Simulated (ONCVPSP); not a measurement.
## Run report: Te, pseudopotential generation

Tellurium (Te, Z = 52), core [Kr], reference valence 4d10 5s2 5p3 (an ion of charge +1), valence charge 16. Computed at this level: ONCV potential, Wu-Cohen, scalar-relativistic, made with ONCVPSP 4.0.1.

### Input
```
# ATOM AND REFERENCE CONFIGURATION
# atsym  z   nc   nv     iexc    psfile
  Te 52.00    8    3  -118130      upf
#
#   n    l    f
    1    0    2.00
    2    0    2.00
    2    1    6.00
    3    0    2.00
    3    1    6.00
    3    2   10.00
    4    0    2.00
    4    1    6.00
    4    2   10.00
    5    0    2.00
    5    1    3.00
#
# PSEUDOPOTENTIAL AND OPTIMIZATION
# lmax
    2
#
#   l,   rc,      ep,       ncon, nbas, qcut
    0    1.55    0.00    5    9    4.10
    1    2.25    0.00    4    8    3.00
    2    1.50    0.00    5   10   12.00
#
# LOCAL POTENTIAL
# lloc, lpopt,  rc(5),   dvloc0
    4    2    1.35    0.00
#
# VANDERBILT-KLEINMAN-BYLANDER PROJECTORs
# l, nproj, debl
    0    3    3.50
    1    2    3.00
    2    2    3.90
#
# MODEL CORE CHARGE
# icmod, fcfact, rcfact
    3    5.75    1.35
#
# LOG DERIVATIVE ANALYSIS
# epsh1, epsh2, depsh
   -3.00    5.00    0.02
#
# OUTPUT GRID
# rlmax, drl
    6.00    0.01
#
# TEST CONFIGURATIONS
# ncnf
    4
# nvcnf
#   n    l    f
    3
    4    2   10.00
    5    0    2.00
    5    1    4.00
#
    3
    4    2   10.00
    5    0    2.00
    5    1    2.00
#
    3
    4    2   10.00
    5    0    2.00
    5    1    1.00
#
    3
    4    2   10.00
    5    0    1.00
    5    1    5.00
#
```

Hardware: 1 CPU thread, shared host.

Command:
```bash
oncvpsp.x < Te.dat > Te.out
```

### Log (extracts)
```
ONCVPSP  (Optimized Norm-Conservinng Vanderbilt PSeudopotential)
scalar-relativistic version 4.0.1

#   n    l    f        energy (Ha)
    1    0    2.00    -1.1625426E+03
    2    0    2.00    -1.7855666E+02
    2    1    6.00    -1.6035221E+02
    3    0    2.00    -3.5793942E+01
    3    1    6.00    -2.9875701E+01
    3    2   10.00    -2.0917024E+01
    4    0    2.00    -6.3681803E+00
    4    1    6.00    -4.5329858E+00
    4    2   10.00    -1.8605108E+00
    5    0    2.00    -8.6485836E-01
    5    1    3.00    -5.0467072E-01

Reference configufation results
  iterations    26
  all-electron total energy (Ha)   -6.79334812D+03

Begin loop to  construct optimized pseudo wave functions
and semi-local pseudopoentials for all angular momenta

   Wellstate for l =  0  n =  7
     eigenvalue =   2.6351
     asymptotic potential =   3.1351
     half-point radius =  3.1124

   Wellstate for l =  0  n =  8
     eigenvalue =   6.1351
     asymptotic potential =   6.6351
     half-point radius =  2.9292

Calculating optimized projector #   1

 for l=   0

    Fraction of norm inside rc  0.238379
    Optimizing pswf for qcut=   4.09 a_B^-1,  ecut=   8.38 Ha
    Residual kinetic energy error=  1.86D-02 Ha

    Energy error per electron        Cutoff
         Ha          eV             Ha
         0.01000     0.27211       26.46
         0.00100     0.02721       86.32
         0.00010     0.00272       99.34
         0.00001     0.00027      112.96

Calculating optimized projector #   2

 for l=   0

    Fraction of norm inside rc  0.077801
    Optimizing pswf for qcut=   4.09 a_B^-1,  ecut=   8.38 Ha
    Residual kinetic energy error=  1.62D-02 Ha

    Energy error per electron        Cutoff
         Ha          eV             Ha
         0.01000     0.27211        8.66
         0.00100     0.02721       11.14
         0.00010     0.00272       48.91
         0.00001     0.00027      120.37

Calculating optimized projector #   3

 for l=   0

    Fraction of norm inside rc  0.050907
    Optimizing pswf for qcut=   4.09 a_B^-1,  ecut=   8.38 Ha
    Residual kinetic energy error=  3.74D-01 Ha

    Energy error per electron        Cutoff
         Ha          eV             Ha
         0.01000     0.27211       13.62
         0.00100     0.02721       24.04
         0.00010     0.00272       86.80
         0.00001     0.00027      147.52

   Wellstate for l =  1  n =  7
     eigenvalue =   2.4953
     asymptotic potential =   2.9953
     half-point radius =  3.5765

Calculating optimized projector #   1

 for l=   1

    Fraction of norm inside rc  0.446586
    Optimizing pswf for qcut=   2.99 a_B^-1,  ecut=   4.48 Ha
    Residual kinetic energy error=  3.53D-03 Ha

    Energy error per electron        Cutoff
         Ha          eV             Ha
         0.01000     0.27211        1.96
         0.00100     0.02721       12.18
         0.00010     0.00272       37.17
         0.00001     0.00027       43.51

Calculating optimized projector #   2

 for l=   1

    Fraction of norm inside rc  0.133421
    Optimizing pswf for qcut=   2.99 a_B^-1,  ecut=   4.48 Ha
    Residual kinetic energy error=  5.39D-02 Ha

    Energy error per electron        Cutoff
         Ha          eV             Ha
         0.01000     0.27211        8.19
         0.00100     0.02721       26.28
         0.00010     0.00272       47.66
         0.00001     0.00027       53.87

   Wellstate for l =  2  n =  6
     eigenvalue =   2.0395
     asymptotic potential =   2.5395
     half-point radius =  2.9927

Calculating optimized projector #   1

 for l=   2

    Fraction of norm inside rc  0.903586
    Optimizing pswf for qcut=  12.00 a_B^-1,  ecut=  72.02 Ha
    Residual kinetic energy error=  3.06D-08 Ha

    Energy error per electron        Cutoff
         Ha          eV             Ha
         0.01000     0.27211       38.28
         0.00100     0.02721       47.34
         0.00010     0.00272       54.91
         0.00001     0.00027       61.00

Calculating optimized projector #   2

 for l=   2

    Fraction of norm inside rc  0.089852
    Optimizing pswf for qcut=  12.00 a_B^-1,  ecut=  72.02 Ha
    Residual kinetic energy error=  2.12D-07 Ha

    Energy error per electron        Cutoff
         Ha          eV             Ha
         0.01000     0.27211       34.82
         0.00100     0.02721       45.63
         0.00010     0.00272       54.68
         0.00001     0.00027       61.93

Construct Vanderbilt / Kleinmman-Bylander projectors

B matrix Hermiticity error, ll=   0
   1   2   -2.8136E-04
   1   3    5.2592E-04
   2   3    2.0522E-04

  Orthonormal projector coefficients -1.5184E+01  8.0035E+00  5.1039E+00

B matrix Hermiticity error, ll=   1
   1   2   -1.9336E-04

  Orthonormal projector coefficients  5.3477E+00  1.2441E+00

B matrix Hermiticity error, ll=   2
   1   2   -5.6584E-04

  Orthonormal projector coefficients -8.8797E+00 -2.3419E+00

Model core correction analysis
  based on d2Exc/dn_idn_j

d2excae - all-electron derivatives

   -2.460824D-02   -6.911043D-03   -3.867579D-03
   -6.910731D-03   -2.550637D-02   -2.226218D-02
   -3.867539D-03   -2.226151D-02   -2.424515D-02

d2excps - pseudofunction derivatives with no core correction

   -3.971441D-02   -8.697384D-03   -4.843938D-03
   -8.697139D-03   -2.638728D-02   -2.256917D-02
   -4.843977D-03   -2.256856D-02   -2.422029D-02

rms 2nd derivative error    5.136474E-03

rmatch, rhocmatch    0.8056   20.0163

Teter function model core charge with specified parameters

d2excps - pseudofunction derivatives with core correction

   -2.663533D-02   -7.902848D-03   -4.450718D-03
   -7.902484D-03   -2.631991D-02   -2.253046D-02
   -4.450720D-03   -2.252992D-02   -2.419654D-02

rms 2nd derivative error    9.167997E-04

Pseudoatom total energy  -95.056027

Diagnostic tests using Vanderbilt-Kleinman-Bylander pseudopotentials
  1 or more projectors used as specified by nproj input data

   l    rcore       rmatch      e in        delta e   norm test  slope test

   0   1.5556719   1.6029055  -0.8648584   0.0000011   1.0000660   1.0000397
run_diag: lschvkbbe ERROR   2   1   0  60  2.63514165E+00  2.32162748E+00
   0   1.5556719   1.6029055   2.6351416  -0.3135142   0.1633502   0.2280176
run_diag: lschvkbbe ERROR   3   2   0  60  6.13514165E+00  5.47162749E+00
   0   1.5556719   1.6029055   6.1351417  -0.6635142   0.5658885   0.4036796

   1   2.2542019   2.3226443  -0.5046707  -0.0000011   1.0000285   1.0000437
   1   2.2542019   2.3226443   2.4953293   0.0000450   1.0002751   1.0002751

   2   1.5008252   1.5463935  -1.8605108  -0.0000093   1.0002067   1.0002236
   2   1.5008252   1.5463935   2.0394892   0.0000920   1.0002460   1.0002460

 Testing for bound ghosts
   n   l    E NL Schr. Eq   E Basis Diag.   E Cutoff

       0                       -6.418437    183.76  WARNING - GHOST(-)
   1   0       -0.864857       -0.857928    183.76

   2   1       -0.504672       -0.503636     59.31

   3   2       -1.860520       -1.860495    246.72

 Testing for highly-localized positive-energy ghosts
       l    <radius>/rc     E Basis Diag.   E Cutoff

       1        0.897788        5.029601     59.31  WARNING - GHOST(+)

Test configuration 0

   n   l     f        eae           eps        diff
   1   0  2.0000-1162.54264453
   2   0  2.0000 -178.55665836
   2   1  6.0000 -160.35220886
   3   0  2.0000  -35.79394156
   3   1  6.0000  -29.87570062
   3   2 10.0000  -20.91702425
   4   0  2.0000   -6.36818029
   4   1  6.0000   -4.53298584
   4   2 10.0000   -1.86051075   -1.86052007   -9.31D-06
   5   0  2.0000   -0.86485836   -0.86485724    1.12D-06
   5   1  3.0000   -0.50467072   -0.50467178   -1.06D-06

    Total energies and differences
      AE_ref= -6.79334812D+03  AE_tst= -6.79334812D+03  dif=  0.00D+00
      PS_ref= -9.50560273D+01  PS_tst= -9.50560273D+01  dif= -3.98D-13
      PSP excitation error=  3.98D-13

Test configuration 1

   n   l     f        eae           eps        diff
   1   0  2.0000-1162.20515063
   2   0  2.0000 -178.22078977
   2   1  6.0000 -160.01614050
   3   0  2.0000  -35.45878573
   3   1  6.0000  -29.54052754
   3   2 10.0000  -20.58185898
   4   0  2.0000   -6.03443125
   4   1  6.0000   -4.19941806
   4   2 10.0000   -1.52797624   -1.52920005   -1.22D-03
   5   0  2.0000   -0.55716794   -0.55721538   -4.74D-05
   5   1  4.0000   -0.21931720   -0.21930565    1.15D-05

    Total energies and differences
      AE_ref= -6.79334812D+03  AE_tst= -6.79370683D+03  dif= -3.59D-01
      PS_ref= -9.50560273D+01  PS_tst= -9.54148196D+01  dif= -3.59D-01
      PSP excitation error=  8.20D-05

Test configuration 2

   n   l     f        eae           eps        diff
   1   0  2.0000-1162.93234117
   2   0  2.0000 -178.94323695
   2   1  6.0000 -160.73915424
   3   0  2.0000  -36.17909405
   3   1  6.0000  -30.26088358
   3   2 10.0000  -21.30220717
   4   0  2.0000   -6.75037104
   4   1  6.0000   -4.91476368
   4   2 10.0000   -2.24023391   -2.23845336    1.78D-03
   5   0  2.0000   -1.20712009   -1.20714180   -2.17D-05
   5   1  2.0000   -0.82283402   -0.82299189   -1.58D-04

    Total energies and differences
      AE_ref= -6.79334812D+03  AE_tst= -6.79268688D+03  dif=  6.61D-01
      PS_ref= -9.50560273D+01  PS_tst= -9.43945553D+01  dif=  6.61D-01
      PSP excitation error= -2.35D-04

Test configuration 3

   n   l     f        eae           eps        diff
   1   0  2.0000-1163.36605961
   2   0  2.0000 -179.37215684
   2   1  6.0000 -161.16862811
   3   0  2.0000  -36.60575068
   3   1  6.0000  -30.68758543
   3   2 10.0000  -21.72892317
   4   0  2.0000   -7.17224529
   4   1  6.0000   -5.33594972
   4   2 10.0000   -2.65821477   -2.65426346    3.95D-03
   5   0  2.0000   -1.57509444   -1.57535623   -2.62D-04
   5   1  1.0000   -1.16543302   -1.16607929   -6.46D-04

    Total energies and differences
      AE_ref= -6.79334812D+03  AE_tst= -6.79169476D+03  dif=  1.65D+00
      PS_ref= -9.50560273D+01  PS_tst= -9.34017995D+01  dif=  1.65D+00
      PSP excitation error= -8.63D-04

Test configuration 4

   n   l     f        eae           eps        diff
   1   0  2.0000-1162.25781863
   2   0  2.0000 -178.27269180
   2   1  6.0000 -160.06784256
   3   0  2.0000  -35.51137576
   3   1  6.0000  -29.59307741
   3   2 10.0000  -20.63436287
   4   0  2.0000   -6.08629474
   4   1  6.0000   -4.25088951
   4   2 10.0000   -1.57740474   -1.57867706   -1.27D-03
   5   0  1.0000   -0.58493931   -0.58463886    3.00D-04
   5   1  5.0000   -0.23961973   -0.23955063    6.91D-05

    Total energies and differences
      AE_ref= -6.79334812D+03  AE_tst= -6.79336523D+03  dif= -1.71D-02
      PS_ref= -9.50560273D+01  PS_tst= -9.50732765D+01  dif= -1.72D-02
      PSP excitation error=  1.39D-04
```

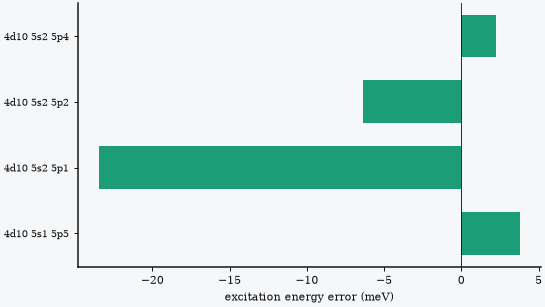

**Figure 1.** Errors, all-electron minus pseudo, of the energies of valence configurations relative to the unpolarised reference 4d10 5s2 5p3.

- Worst configuration: 4d10 5s2 5p1 (charge +3): the error is -23 meV on an all-electron energy of +44.99 eV relative to the reference, or 0.052 %.
- Configurations within 10 meV and within 50 meV: 3 and 4 of 4.
- Errors in meV: 4d10 5s2 5p4: +2.2; 4d10 5s2 5p2: -6.4; 4d10 5s2 5p1: -23; 4d10 5s1 5p5: +3.8. The potential isn't sound: its ghost test gives GHOST(-) flagged for s at -174.7 eV; GHOST(+) flagged for p at 136.9 eV.

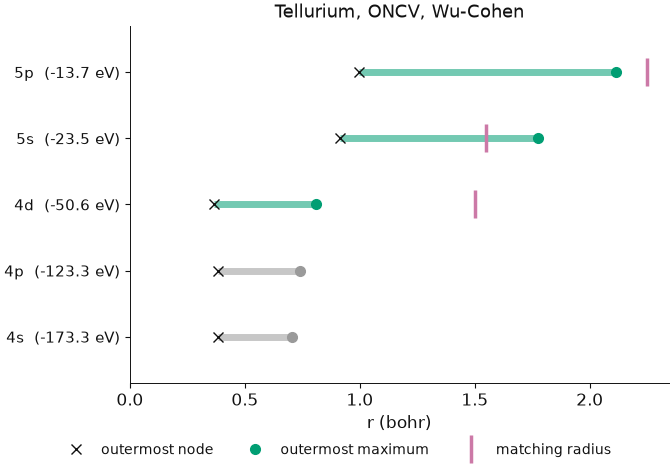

**Figure 2.** Outer shells of the all-electron reference atom: each bar runs from the outermost node (or the nucleus) to the outermost maximum of u(r); the tick is the radius chosen for the pseudo-wave. Shells without a tick have no pseudo-wave of their own. Levels, nodes and maxima are from ld1.x, scalar-relativistic.

- Radii against the shells: 4d: 1.50 bohr, outside the maximum; 5s: 1.55 bohr, between node and maximum; 5p: 2.25 bohr, outside the maximum.

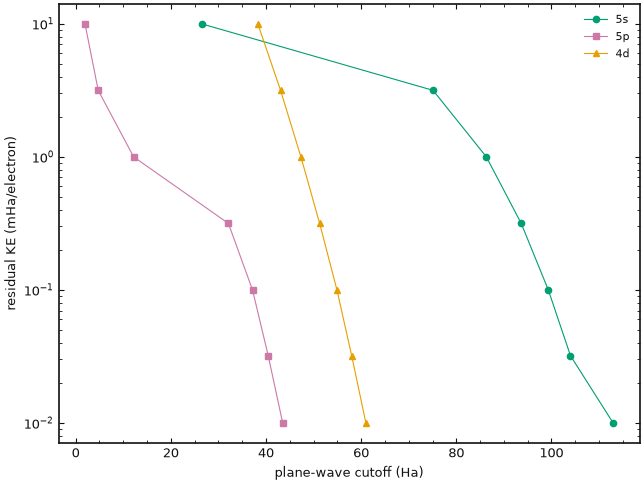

**Figure 3.** Residual kinetic energy of the pseudo-waves (the first of each channel, and further valence shells) beyond the plane-wave cutoff, as the generator prints it.

- Hardest wave at 1 mHa per electron: 5s, with rc = 1.55 bohr and qcut = 4.1 1/bohr. The optimisation minimises, but can't always remove, the kinetic energy above qcut²/2 = 8.4 Ha, and a larger rc would as a rule soften the wave at some cost in transferability.
- Cutoffs for the occupied states: 86 Ha for 1 mHa and 99 Ha for 0.1 mHa per electron. The first is set by 5s.
- Cutoffs for 1 mHa per electron: 5s: 86 Ha; 4d: 47 Ha; 5p: 12 Ha.

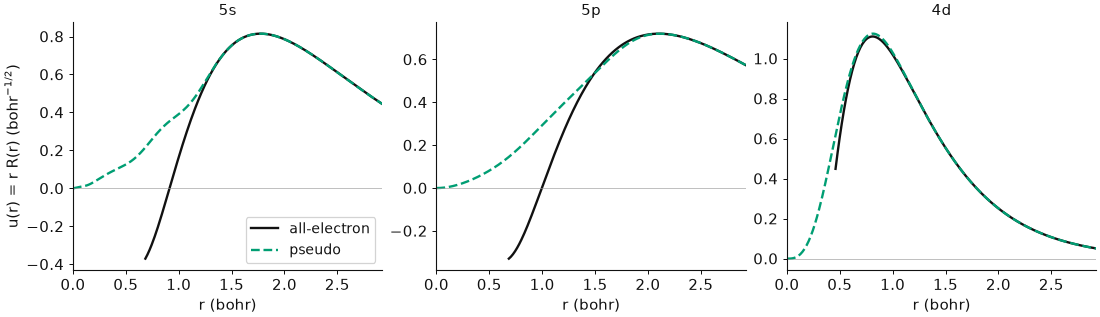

**Figure 4.** Pseudo-waves (dashed) against the all-electron radial functions (solid). The innermost oscillations of some all-electron curves aren't drawn. Reference configuration 4d10 5s2 5p3.

- Matching radii: 5s at 1.55 bohr; 5p at 2.25 bohr; 4d at 1.50 bohr. The curves merge smoothly, so the plot gives these only roughly.
- Nodes of the pseudo-waves: 5s has no node; 5p has no node; 4d has no node.

### Summary

- outcome: generated, with a ghost state
- cutoffs needed: 86 Ha and 99 Ha (the cutoffs at which the residual kinetic energy of the hardest occupied pseudo-wave falls to 1 and 0.1 mHa per electron)
- ghost test: GHOST(-) flagged for s at -174.7 eV; GHOST(+) flagged for p at 136.9 eV
- largest excitation error: -23 meV (all-electron minus pseudo) for 4d10 5s2 5p1, out of 4 test configurations
- rms error of d²Exc/dni dnj: 5.14 mHa without and 0.92 mHa with the model core
- range over which the phases arctan(r R′/R) at the test radius agree within 0.05 rad (a looser test near the poles than one of phase shifts): s: over the whole range computed; p: up to about 3.1 Ha; d: over the whole range computed; f: not judged, local potential alone
- wall time: 5.9 s

### Remarks

The potential has a bound ghost state, so it can't be used as it stands.
